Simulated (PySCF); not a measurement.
**Two runs on C4H2O3**

System: C4H2O3 (Maleic Anhydride), SMILES O=C1C=CC(=O)O1.
Method of run A: GIAO PBE0/pcSseg-1 NMR shielding, non-relativistic, IEF-PCM water (PySCF 2.14.0).

The geometry comes from this level: PBE0-D3(BJ)/def2-SVP. Text and figures count atoms from 1; the logs count them from 0 in places.

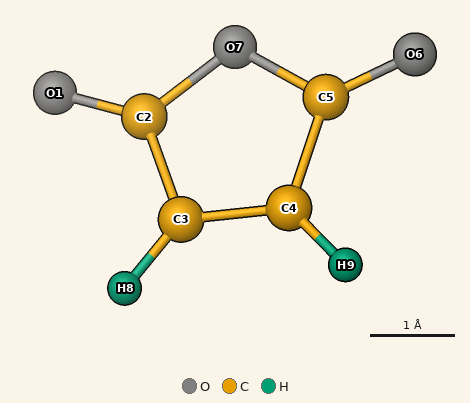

**Figure 1.** The structure (ball-and-stick view, seen at a tilt; atoms are numbered from 1 in the order of the input). Bond lengths as drawn: C–C 1.34 to 1.49 Å, C–H 1.09 Å and C–O 1.19 to 1.38 Å.

## The input, run A
```
{"job": {"kind": "nmr", "xc": "PBE0", "basis": "pcSseg-1", "solvent": "water", "pop": false}, "charge": 0, "multiplicity": 1}
O     -2.097832    -1.008333     0.436715
C     -1.052443    -0.598041     0.048470
C     -0.653767     0.789721    -0.315700
C      0.624590     0.760415    -0.699393
C      1.098886    -0.647578    -0.597671
O      2.166852    -1.106946    -0.843412
O      0.044482    -1.406351    -0.143032
H     -1.345145     1.629112    -0.252428
H      1.270907     1.569249    -1.037921
```

The first line tells a small driver script what to run in PySCF; the rest is the geometry in Å.

Command:
```bash
OMP_NUM_THREADS=1 python <driver script> task.json out
```

Hardware: 1 CPU thread, shared host.

## Output (run A)
```
coarse grid: 8848 points
cycle   1  E = -378.5532137410  dE =  1.615e+00  |g| = 1.118e+00  |ddm| = 2.962e+00
cycle   2  E = -377.9363138851  dE =  6.169e-01  |g| = 2.153e+00  |ddm| = 2.181e+00
cycle   3  E = -378.7741872321  dE = -8.379e-01  |g| = 2.366e-01  |ddm| = 1.595e+00
cycle   4  E = -378.7828067568  dE = -8.620e-03  |g| = 1.020e-01  |ddm| = 1.919e-01
cycle   5  E = -378.7844447745  dE = -1.638e-03  |g| = 2.099e-02  |ddm| = 6.078e-02
cycle   6  E = -378.7845454505  dE = -1.007e-04  |g| = 4.528e-03  |ddm| = 1.819e-02
cycle   7  E = -378.7845496533  dE = -4.203e-06  |g| = 1.223e-03  |ddm| = 3.706e-03
final grid: 89200 points
cycle   8  E = -378.8583215363  dE =  4.948e-06  |g| = 1.578e-02  |ddm| = 2.321e-02
cycle   9  E = -378.8582315126  dE =  9.002e-05  |g| = 2.743e-02  |ddm| = 2.747e-02
cycle  10  E = -378.8583644857  dE = -1.330e-04  |g| = 2.365e-03  |ddm| = 1.777e-02
cycle  11  E = -378.8583654772  dE = -9.915e-07  |g| = 2.179e-04  |ddm| = 1.452e-03
cycle  12  E = -378.8583654840  dE = -6.863e-09  |g| = 8.260e-05  |ddm| = 1.691e-04
cycle  13  E = -378.8583654856  dE = -1.577e-09  |g| = 9.437e-06  |ddm| = 7.098e-05
cycle  14  E = -378.8583654856  dE = -2.228e-11  |g| = 2.945e-06  |ddm| = 9.816e-06
converged SCF energy = -378.8583654856

GIAO shielding tensors (ppm)
atom      isotropic    diamagn.    paramagn.     s11        s22        s33       span
  0 O     -132.235     398.619    -530.854   -492.647   -216.048    311.990    804.637
  1 C       12.753     247.949    -235.196    -85.127     55.561     67.826    152.953
  2 C       38.757     255.350    -216.593    -89.592     64.888    140.976    230.569
  3 C       38.787     255.470    -216.683    -89.554     64.922    140.993    230.547
  4 C       12.735     247.877    -235.143    -85.182     55.457     67.929    153.111
  5 O     -132.331     397.966    -530.296   -492.629   -216.222    311.859    804.487
  6 O       35.103     403.935    -368.833    -81.865     -0.234    187.407    269.273
  7 H       23.939      29.340      -5.401     22.048     22.941     26.829      4.781
  8 H       23.939      29.220      -5.281     22.050     22.940     26.828      4.778
```

Run B used a changed input.

## The two runs side by side

| quantity | run A | run B |
| --- | --- | --- |
| outcome | converged | converged |
| total energy (hartree) | −378.858365 | −378.854481 |
| HOMO (eV) | −8.82 | −8.81 |
| LUMO (eV) | −3.02 | −3.10 |
| dipole moment (D) | 5.22 | 4.92 |
| shielding of O1 (ppm) | −132.2 | −143.8 |
| shielding of C2 (ppm) | 12.8 | 13.7 |
| shielding of C3 (ppm) | 38.8 | 39.5 |
| shielding of C4 (ppm) | 38.8 | 39.5 |
| shielding of C5 (ppm) | 12.7 | 13.7 |
| shielding of O6 (ppm) | −132.3 | −143.9 |
| shielding of O7 (ppm) | 35.1 | 33.1 |
| SCF iterations | 14 | 14 |
| basis functions | 129 | 129 |
| wall time (shared host) | 12 s | 13 s |

Which change of the input explains these differences?

The change (lines with − go, lines with + come):
```diff
-"solvent": "water"
+"solvent": "chloroform"
```

The total energy of run B is 2.4 kcal/mol higher: the change of the electrostatic solvation energy at this fixed geometry, without cavity or dispersion terms. The LUMO goes from −3.02 to −3.10 eV. The dipole moment goes from 5.22 to 4.92 D. Of all shieldings, the largest change is that of O1, by −11.6 ppm. The number of SCF iterations is the same.

## Output (run B)
```
coarse grid: 8848 points
cycle   1  E = -378.5427353654  dE =  1.625e+00  |g| = 1.129e+00  |ddm| = 2.962e+00
cycle   2  E = -377.8683625442  dE =  6.744e-01  |g| = 2.228e+00  |ddm| = 2.295e+00
cycle   3  E = -378.7690072798  dE = -9.006e-01  |g| = 2.505e-01  |ddm| = 1.696e+00
cycle   4  E = -378.7786654551  dE = -9.658e-03  |g| = 1.090e-01  |ddm| = 2.061e-01
cycle   5  E = -378.7805369226  dE = -1.871e-03  |g| = 2.291e-02  |ddm| = 6.588e-02
cycle   6  E = -378.7806569725  dE = -1.200e-04  |g| = 4.928e-03  |ddm| = 2.004e-02
cycle   7  E = -378.7806619111  dE = -4.939e-06  |g| = 1.336e-03  |ddm| = 4.045e-03
final grid: 89200 points
cycle   8  E = -378.8544355281  dE =  6.333e-06  |g| = 1.605e-02  |ddm| = 2.317e-02
cycle   9  E = -378.8543360776  dE =  9.945e-05  |g| = 2.846e-02  |ddm| = 2.862e-02
cycle  10  E = -378.8544798761  dE = -1.438e-04  |g| = 2.556e-03  |ddm| = 1.876e-02
cycle  11  E = -378.8544810359  dE = -1.160e-06  |g| = 2.321e-04  |ddm| = 1.584e-03
cycle  12  E = -378.8544810439  dE = -8.005e-09  |g| = 8.159e-05  |ddm| = 1.715e-04
cycle  13  E = -378.8544810454  dE = -1.541e-09  |g| = 1.080e-05  |ddm| = 7.387e-05
cycle  14  E = -378.8544810455  dE = -2.694e-11  |g| = 3.285e-06  |ddm| = 1.139e-05
converged SCF energy = -378.8544810455

GIAO shielding tensors (ppm)
atom      isotropic    diamagn.    paramagn.     s11        s22        s33       span
  0 O     -143.827     398.248    -542.074   -515.899   -226.683    311.102    827.002
  1 C       13.701     247.813    -234.112    -85.082     55.842     70.344    155.426
  2 C       39.462     255.592    -216.129    -89.073     66.449    141.011    230.084
  3 C       39.496     255.724    -216.227    -89.025     66.486    141.028    230.053
  4 C       13.679     247.738    -234.058    -85.134     55.741     70.432    155.566
  5 O     -143.877     397.599    -541.477   -515.785   -226.822    310.975    826.760
  6 O       33.074     403.522    -370.448    -86.504     -1.978    187.703    274.207
  7 H       24.078      29.539      -5.461     22.064     23.165     27.005      4.942
  8 H       24.079      29.418      -5.340     22.066     23.165     27.005      4.939
```

Hardware for the timed runs behind this: one thread of AMD EPYC. The machines were shared with other jobs.
